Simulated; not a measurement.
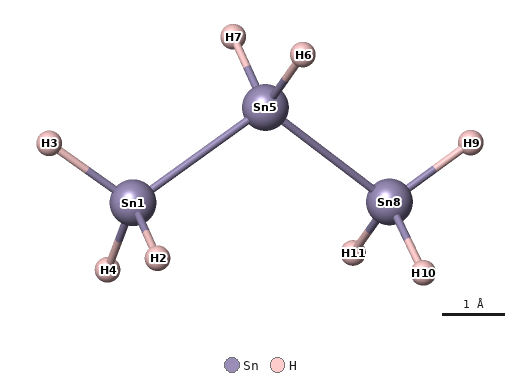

The input geometry of run 1 (ball-and-stick view, seen at a tilt; atoms are numbered from 1 in the order of the input). Sticks mark near contacts.

**What a change does: single-point calculation on Sn3H8**

System: Sn3H8.
Method of run 1: RKS PBE0-D4/def2-TZVP.

The geometry comes from this level: PBE0-D4/def2-SVP. Text and figures count atoms from 1; the logs count them from 0 in places.

## The input, run 1
```yaml
crystal:
  periodic: [false, false, false]
  atoms:
    - {symbol: Sn, position_ang: [-1.658263, 0.340464, -1.617030]}
    - {symbol: H, position_ang: [-1.017249, -0.515176, -2.957175]}
    - {symbol: H, position_ang: [-3.365846, 0.180738, -1.631750]}
    - {symbol: H, position_ang: [-1.265209, 1.999238, -1.798650]}
    - {symbol: Sn, position_ang: [-0.573964, -0.631257, 0.753275]}
    - {symbol: H, position_ang: [-0.693999, -2.344131, 0.780875]}
    - {symbol: H, position_ang: [-1.483699, -0.030526, 2.080462]}
    - {symbol: Sn, position_ang: [2.086108, 0.122862, 1.054872]}
    - {symbol: H, position_ang: [2.744102, -0.481940, 2.518773]}
    - {symbol: H, position_ang: [3.022039, -0.473066, -0.251809]}
    - {symbol: H, position_ang: [2.205990, 1.832802, 1.068146]}
basis:
  gaussian: {orbitals: def2-TZVP, initial_orbitals: start.molden}
hamiltonian: {xc: pbe0, dispersion: d4}
scf: {omitted_lower_state_checks: [starts]}
output: {orbitals: {seedname: orbitals}}
```

Command:
```bash
dft run in.yaml --threads 4 --pin off --events-out ev --progress --plain --max-ram 3916MiB
```

Hardware: 4 threads of Arm Neoverse V2, 95 GiB of memory available, shared host.

## Output (run 1)
```
Functional definition: PBE0
  parameter a = 0.25
  parameter kappa = 0.804
  parameter beta = 0.06672455060314922
  exchange = (1 - a)*pbe_x(kappa = kappa, mu = beta*pi^2/3) + a*exact_x
  correlation = pbe_c(beta = beta)
these checks for a lower state are left out or cut short: starts
1735 factors; their error is unknown
mean field evaluation 1: about -17624.0424 eV, gradient 1.6e1 eV
mean field evaluation 2: about -17624.3972 eV, gradient 2.9e-1 eV
mean field evaluation 4: about -17624.6223 eV, gradient 4.2e-4 eV
mean field -17624.62229672 eV, -647.6929230062 hartree, gradient 8.8e-6 eV, S^2 0.000000; 0 other end points of the search recorded, 0 dependent functions left out
reference -17624.62235387 eV, -647.6929251066 hartree; 37, 37 occupied and 161, 161 virtual orbitals, 1735 factors
Total energy: -17624.85102081 eV, -647.7013284618 hartree
Checks for a lower state left out: starts
```

The input of run 2 differs as follows (lines with − go, lines with + come):
```diff
-  gaussian: {orbitals: def2-TZVP, initial_orbitals: start.molden}
+  gaussian: {orbitals: def2-TZVPD, initial_orbitals: start.molden}
```

How does run 2 compare with run 1?

The total energy of run 2 is 0.41 kcal/mol lower, which measures the change of settings and not a stability. The LUMO goes from −1.02 to −1.08 eV. The basis functions go from 198 to 240. On the same kind of shared host run 2 took about 1.6 times as long.

## Output (run 2)
```
Functional definition: PBE0
  parameter a = 0.25
  parameter kappa = 0.804
  parameter beta = 0.06672455060314922
  exchange = (1 - a)*pbe_x(kappa = kappa, mu = beta*pi^2/3) + a*exact_x
  correlation = pbe_c(beta = beta)
these checks for a lower state are left out or cut short: starts
1872 factors; their error is unknown
mean field evaluation 1: about -17624.4117 eV, gradient 2.0e0 eV
mean field evaluation 2: about -17624.4295 eV, gradient 2.0e-2 eV
mean field evaluation 4: about -17624.6401 eV, gradient 1.0e-4 eV
mean field -17624.64008470 eV, -647.6935767027 hartree, gradient 1.1e-5 eV, S^2 0.000000; 0 other end points of the search recorded, 0 dependent functions left out
reference -17624.64014988 eV, -647.6935790980 hartree; 37, 37 occupied and 203, 203 virtual orbitals, 1872 factors
Total energy: -17624.86881683 eV, -647.7019824532 hartree
Checks for a lower state left out: starts
```

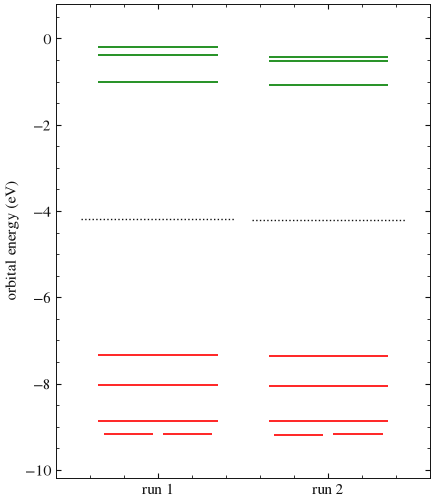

The five highest filled and three lowest empty orbital energies of the two runs; the dotted lines part filled from empty levels. The HOMO–LUMO gap is 6.33 eV in run 1 and 6.27 eV in run 2.

## The two runs side by side

| quantity | run 1 | run 2 |
| --- | --- | --- |
| outcome | converged | converged |
| total energy (hartree) | −647.701328 | −647.701982 |
| HOMO (eV) | −7.35 | −7.35 |
| LUMO (eV) | −1.02 | −1.08 |
| basis functions | 198 | 240 |
| wall time (shared host) | 3.5 s | 5.5 s |
